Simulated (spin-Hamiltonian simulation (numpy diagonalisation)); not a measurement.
# Simulated EPR of Rh²⁺

The curve is the simulated first-derivative EPR signal of Rh²⁺ in a powder at 9.3 GHz. The parameters are chosen ones, not those of a real sample.

| parameter | value |
| --- | --- |
| electron spin S | 1/2 |
| g along x, y, z | 2.2000, 2.2321, 2.0000 |
| A(¹⁰³Rh) along x, y, z (MHz) | −46.3, −46.3, −7.92 |
| isotopes | natural |
| microwave frequency (GHz) | 9.3 |
| line width, peak to peak (mT) | 1.5 |

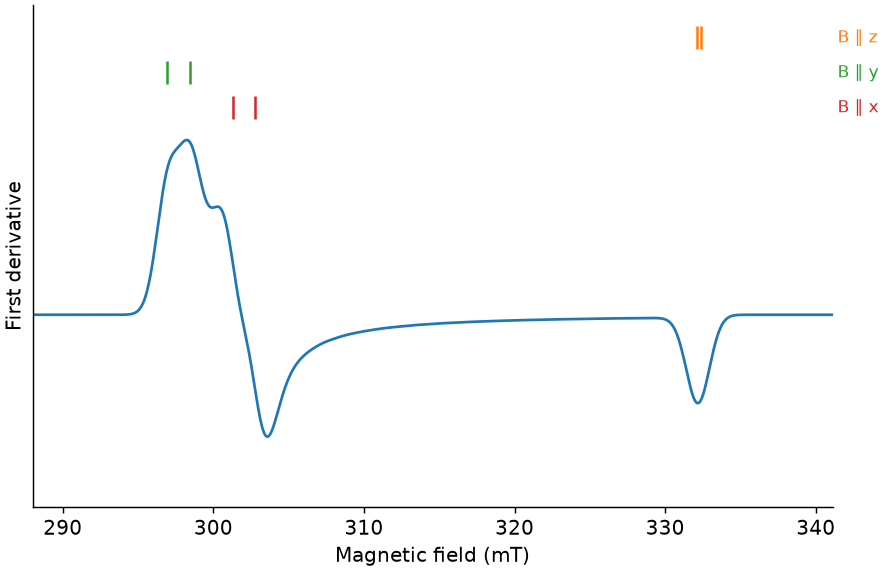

The marks above the curve show where single crystallites absorb with the field along the named axis, the nucleus included.

## Questions

1. Where does the signal begin and end, and which g values belong to these fields?

## Answers

1. Apart from the line width, near 297.7 and 332.2 mT. With g = hν/(μ_B B) = 71.448 × ν (GHz) / B (mT) these are g = 2.232 and 2.000.
